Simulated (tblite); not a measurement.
## Run report: C$_{4}$H$_{8}$Si, geometry relaxation (part 1 of 2)

System: C$_{4}$H$_{8}$Si.
Method: GFN2-xTB geometry optimisation, gas phase (tblite 0.8.0).

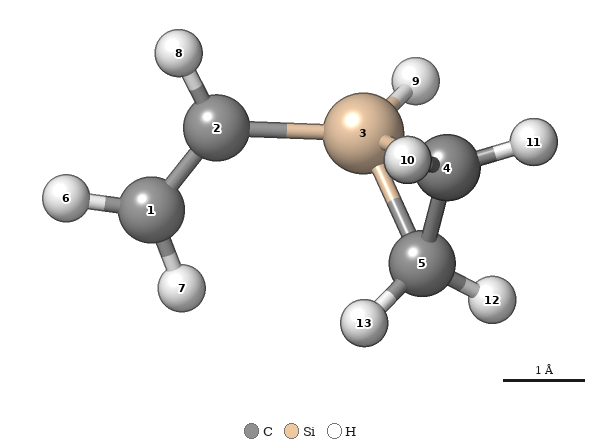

Figure 1. The structure as given in the input (ball-and-stick view, seen at a tilt; atoms are numbered from 1 in the order of the input).

The input:
```
{"job": {"kind": "relax", "xc": "GFN2-xTB", "basis": "xTB"}, "charge": 0, "multiplicity": 1}
C      2.053300     0.615000     0.753000
C      1.448600    -0.516100     0.389600
Si     0.005300    -0.595500    -0.722700
C     -1.728100    -0.636600    -0.043000
C     -1.260400     0.748900    -0.407100
H      2.890900     0.549700     1.418600
H      1.719600     1.597200     0.407300
H      1.852700    -1.446800     0.794400
H      0.225700    -1.011600    -2.121800
H     -1.836100    -0.917800     1.028600
H     -2.548300    -1.049900    -0.683400
H     -1.768600     1.234900    -1.289900
H     -1.059000     1.429000     0.458500
```

The first line tells a small driver script what to run in tblite; the rest is the geometry in Å.

Hardware: 1 CPU thread, shared host.

Command:
```bash
OMP_NUM_THREADS=1 python <driver script> task.json out
```

What the program printed:
```
step      E/eV     max force
  0    -387.76095    1.918
  1    -387.89760    0.680
  2    -387.92720    0.538
  3    -387.95365    0.546
  4    -387.96581    0.390
  5    -387.97788    0.269
  6    -387.98290    0.209
  7    -387.98710    0.150
  8    -387.98909    0.113
  9    -387.99097    0.124
 10    -387.99269    0.113
 11    -387.99434    0.112
 12    -387.99563    0.092
 13    -387.99665    0.106
 14    -387.99744    0.080
 15    -387.99811    0.067
 16    -387.99879    0.075
 17    -387.99959    0.114
 18    -388.00052    0.135
 19    -388.00147    0.102
 20    -388.00236    0.109
 21    -388.00326    0.108
 22    -388.00434    0.127
 23    -388.00569    0.156
 24    -388.00715    0.125
 25    -388.00854    0.091
 26    -388.00995    0.114
 27    -388.01148    0.117
 28    -388.01285    0.126
 29    -388.01373    0.076
 30    -388.01421    0.062
 31    -388.01460    0.064
 32    -388.01497    0.060
 33    -388.01522    0.037
 34    -388.01537    0.032
 35    -388.01550    0.030
 36    -388.01564    0.035
 37    -388.01582    0.036
 38    -388.01603    0.037
 39    -388.01627    0.043
 40    -388.01648    0.044
 41    -388.01667    0.043
 42    -388.01690    0.041
 43    -388.01721    0.040
 44    -388.01757    0.047
 45    -388.01789    0.043
 46    -388.01809    0.042
 47    -388.01826    0.038
 48    -388.01846    0.034
 49    -388.01872    0.049
 50    -388.01898    0.044
 51    -388.01925    0.039
 52    -388.01967    0.051
 53    -388.02053    0.084
 54    -388.02217    0.147
 55    -388.02443    0.226
 56    -388.02431    0.285
 57    -388.02920    0.184
 58    -388.03052    0.081
 59    -388.03170    0.099
 60    -388.03316    0.136
 61    -388.03483    0.147
 62    -388.03673    0.130
 63    -388.03887    0.114
 64    -388.04021    0.167
 65    -388.04189    0.197
 66    -388.04337    0.106
 67    -388.04432    0.068
 68    -388.04514    0.079
 69    -388.04564    0.083
 70    -388.04614    0.060
 71    -388.04679    0.082
 72    -388.04772    0.101
 73    -388.04865    0.130
 74    -388.04980    0.099
 75    -388.05072    0.092
 76    -388.05222    0.066
 77    -388.05289    0.076
 78    -388.05333    0.049
 79    -388.05372    0.066
 80    -388.05403    0.067
 81    -388.05463    0.079
 82    -388.05539    0.050
 83    -388.05580    0.146
 84    -388.05658    0.040
 85    -388.05684    0.034
 86    -388.05704    0.075
 87    -388.05730    0.040
 88    -388.05751    0.028
 89    -388.05769    0.028
 90    -388.05777    0.025
 91    -388.05783    0.020
 92    -388.05789    0.018
 93    -388.05794    0.018
 94    -388.05799    0.015
 95    -388.05801    0.010
 96    -388.05803    0.008
```

Trajectory as extended XYZ (Å, eV, eV/Å), 17 of the 97 frames kept, from step=0 to step=96:
```
13
Properties=species:S:1:pos:R:3:forces:R:3 step=0 energy=-387.76095
C     2.0533    0.6150    0.7530   -0.4120  -0.2430  -0.2580
C     1.4486   -0.5161    0.3896    1.0800   0.0680   0.8770
Si    0.0053   -0.5955   -0.7227   -0.2790  -0.1060  -1.5480
C    -1.7281   -0.6366   -0.0430   -1.2130  -1.4390   0.3700
C    -1.2604    0.7489   -0.4071   -0.0640   1.6680  -0.2730
H     2.8909    0.5497    1.4186    0.2380   0.3680   0.1450
H     1.7196    1.5972    0.4073    0.2290  -0.5050   0.2070
H     1.8527   -1.4468    0.7944   -0.0560   0.1980  -0.1400
H     0.2257   -1.0116   -2.1218   -0.0320   0.0340   0.3630
H    -1.8361   -0.9178    1.0286   -0.2310   0.4780  -0.8950
H    -2.5483   -1.0499   -0.6834    0.7550   0.3540   0.8160
H    -1.7686    1.2349   -1.2899    0.4540  -0.4270   1.3460
H    -1.0590    1.4290    0.4585   -0.4690  -0.4470  -1.0100
13
Properties=species:S:1:pos:R:3:forces:R:3 step=6 energy=-387.98290
C     2.0628    0.5934    0.7667    0.0820   0.0600   0.0420
C     1.4651   -0.5299    0.3993    0.1970   0.0060   0.0690
Si    0.0148   -0.5783   -0.7751   -0.1160   0.0150  -0.0140
C    -1.7237   -0.6654   -0.0509   -0.0250  -0.0770   0.0080
C    -1.2563    0.7515   -0.4124   -0.0210   0.1820  -0.0920
H     2.9130    0.6050    1.4331   -0.0160  -0.0080   0.0280
H     1.7338    1.5597    0.4196   -0.0260  -0.0210  -0.0190
H     1.8600   -1.4560    0.7899    0.0160  -0.1450  -0.0150
H     0.2317   -1.0282   -2.1376    0.0330  -0.0480  -0.0440
H    -1.8765   -0.8752    0.9980    0.0080   0.0640   0.0440
H    -2.5434   -1.0484   -0.6431    0.0440  -0.0170  -0.0240
H    -1.7831    1.2391   -1.2159   -0.1560   0.0010  -0.0710
H    -1.1026    1.4331    0.4107   -0.0190  -0.0130   0.0880
13
Properties=species:S:1:pos:R:3:forces:R:3 step=12 energy=-387.99563
C     2.0792    0.5870    0.7747   -0.0160  -0.0300  -0.0050
C     1.4910   -0.5391    0.3943   -0.0240   0.0170   0.0100
Si    0.0170   -0.5617   -0.7746    0.0510   0.0240   0.0300
C    -1.7211   -0.6556   -0.0506    0.0290  -0.0770   0.0030
C    -1.2720    0.7657   -0.4280   -0.0010   0.0040  -0.0070
H     2.9212    0.6147    1.4531   -0.0460  -0.0400  -0.0330
H     1.7322    1.5458    0.4187    0.0440  -0.0450   0.0370
H     1.8682   -1.4819    0.7778    0.0020   0.0660  -0.0640
H     0.2407   -1.0411   -2.1328   -0.0060   0.0070   0.0550
H    -1.8791   -0.8461    1.0011   -0.0010   0.0230   0.0320
H    -2.5285   -1.0580   -0.6451    0.0020  -0.0310  -0.0160
H    -1.8321    1.2422   -1.2187   -0.0110   0.0160  -0.0100
H    -1.1212    1.4285    0.4124   -0.0230   0.0670  -0.0300
13
Properties=species:S:1:pos:R:3:forces:R:3 step=18 energy=-388.00052
C     2.0842    0.5807    0.7808    0.0070  -0.0160   0.0110
C     1.4929   -0.5384    0.3909   -0.0030  -0.0010  -0.0340
Si    0.0180   -0.5417   -0.7677    0.0470  -0.0170  -0.0120
C    -1.7141   -0.6602   -0.0457   -0.0430   0.1270   0.0170
C    -1.2872    0.7723   -0.4361   -0.0290  -0.0320   0.0120
H     2.9222    0.5928    1.4598    0.0510  -0.0020   0.0100
H     1.7435    1.5418    0.4313    0.0110   0.0220   0.0550
H     1.8784   -1.4859    0.7487   -0.0170   0.0210  -0.0060
H     0.2448   -1.0467   -2.1117   -0.0010  -0.0070  -0.0400
H    -1.8786   -0.8268    1.0096   -0.0100  -0.0320  -0.0110
H    -2.5095   -1.0794   -0.6462    0.0050  -0.0120   0.0450
H    -1.8556    1.2413   -1.2265    0.0110  -0.0410  -0.0250
H    -1.1435    1.4508    0.3949   -0.0280  -0.0110  -0.0230
13
Properties=species:S:1:pos:R:3:forces:R:3 step=24 energy=-388.00715
C     2.1045    0.5702    0.8024    0.0240   0.0340   0.0030
C     1.5011   -0.5266    0.3730    0.0090   0.0080   0.0280
Si    0.0155   -0.5179   -0.7666   -0.0490   0.0160  -0.0060
C    -1.7146   -0.6424   -0.0289    0.0410  -0.1160  -0.0240
C    -1.3142    0.7821   -0.4555   -0.0160  -0.0280  -0.0180
H     2.9522    0.5499    1.4691    0.0420  -0.0250   0.0200
H     1.7727    1.5484    0.4989   -0.0250   0.0590   0.0200
H     1.8848   -1.4845    0.6974    0.0170  -0.0620   0.0000
H     0.2455   -1.0560   -2.1024   -0.0370   0.0360   0.0290
H    -1.8833   -0.8105    1.0258    0.0470   0.0650   0.0060
H    -2.4866   -1.1141   -0.6200   -0.0640   0.0620  -0.0160
H    -1.8853    1.2122   -1.2662   -0.0030  -0.0240  -0.0120
H    -1.1968    1.4896    0.3552    0.0120  -0.0250  -0.0290
13
Properties=species:S:1:pos:R:3:forces:R:3 step=30 energy=-388.01421
C     2.1336    0.5651    0.8291   -0.0220  -0.0160   0.0260
C     1.5144   -0.5098    0.3642   -0.0140  -0.0010   0.0230
Si    0.0153   -0.4914   -0.7607   -0.0210  -0.0270   0.0080
C    -1.7120   -0.6456   -0.0205   -0.0120   0.0120  -0.0130
C    -1.3473    0.7762   -0.4843    0.0400   0.0390  -0.0270
H     2.9958    0.5007    1.4774   -0.0130   0.0070  -0.0150
H     1.8000    1.5632    0.5905    0.0060  -0.0400  -0.0010
H     1.8944   -1.4871    0.6401    0.0480   0.0290  -0.0080
H     0.2290   -1.0497   -2.0890   -0.0060   0.0170  -0.0100
H    -1.8665   -0.7724    1.0422    0.0180   0.0030  -0.0080
H    -2.4932   -1.1264   -0.5922   -0.0080  -0.0230   0.0220
H    -1.9183    1.1646   -1.3153   -0.0160  -0.0090  -0.0070
H    -1.2496    1.5129    0.3006   -0.0010   0.0080   0.0090
13
Properties=species:S:1:pos:R:3:forces:R:3 step=36 energy=-388.01564
C     2.1348    0.5604    0.8410   -0.0070  -0.0020  -0.0120
C     1.5143   -0.5094    0.3665    0.0210  -0.0100  -0.0090
Si    0.0126   -0.4915   -0.7579    0.0330   0.0090   0.0070
C    -1.7132   -0.6420   -0.0201   -0.0160   0.0250   0.0130
C    -1.3512    0.7786   -0.4958   -0.0100  -0.0170   0.0090
H     3.0050    0.4893    1.4779   -0.0220   0.0010  -0.0060
H     1.8029    1.5606    0.6135   -0.0260  -0.0080   0.0110
H     1.9122   -1.4843    0.6243    0.0000  -0.0040  -0.0050
H     0.2235   -1.0421   -2.0892    0.0070   0.0020  -0.0150
H    -1.8568   -0.7593    1.0446   -0.0020   0.0010   0.0160
H    -2.4976   -1.1332   -0.5786    0.0020  -0.0030   0.0080
H    -1.9282    1.1525   -1.3298    0.0190   0.0060   0.0010
H    -1.2626    1.5209    0.2858    0.0010   0.0010  -0.0190
13
Properties=species:S:1:pos:R:3:forces:R:3 step=42 energy=-388.01690
C     2.1312    0.5532    0.8483   -0.0090   0.0010   0.0160
C     1.5236   -0.5161    0.3577   -0.0230   0.0000  -0.0040
Si    0.0135   -0.4890   -0.7550   -0.0070  -0.0230  -0.0060
C    -1.7130   -0.6354   -0.0102    0.0240  -0.0050  -0.0030
C    -1.3557    0.7784   -0.5071    0.0070   0.0030   0.0120
H     3.0035    0.4795    1.4795    0.0220   0.0110   0.0220
H     1.7832    1.5524    0.6464   -0.0270   0.0160  -0.0110
H     1.9355   -1.4887    0.6017   -0.0120  -0.0150  -0.0360
H     0.2221   -1.0292   -2.0924   -0.0020  -0.0080   0.0080
H    -1.8483   -0.7400    1.0579    0.0030   0.0180  -0.0160
H    -2.4979   -1.1412   -0.5554    0.0090   0.0150   0.0020
H    -1.9272    1.1419   -1.3495   -0.0020  -0.0250  -0.0060
H    -1.2751    1.5347    0.2605    0.0160   0.0120   0.0220
13
Properties=species:S:1:pos:R:3:forces:R:3 step=48 energy=-388.01846
C     2.1146    0.5478    0.8569   -0.0060   0.0070   0.0010
C     1.5271   -0.5266    0.3519    0.0090   0.0120  -0.0010
Si    0.0156   -0.4989   -0.7557   -0.0180   0.0180  -0.0100
C    -1.7069   -0.6287   -0.0017   -0.0010  -0.0100   0.0040
C    -1.3459    0.7787   -0.5096    0.0220   0.0160  -0.0180
H     2.9922    0.4903    1.4848   -0.0270   0.0010  -0.0090
H     1.7387    1.5400    0.6623    0.0100  -0.0150   0.0260
H     1.9536   -1.4990    0.5707    0.0090   0.0130  -0.0050
H     0.2217   -1.0217   -2.0996   -0.0080  -0.0330   0.0040
H    -1.8368   -0.7180    1.0676    0.0090  -0.0160   0.0140
H    -2.4982   -1.1350   -0.5361   -0.0050   0.0080  -0.0060
H    -1.9150    1.1281   -1.3598   -0.0030   0.0110   0.0160
H    -1.2652    1.5436    0.2506    0.0090  -0.0110  -0.0170
```

The GFN2-xTB geometry optimisation behind this (13 atoms in its input) took 0.77 s of wall time on one thread of Arm Neoverse N1, with a peak memory of 0.18 GiB. The machine was shared, so the time is rough.
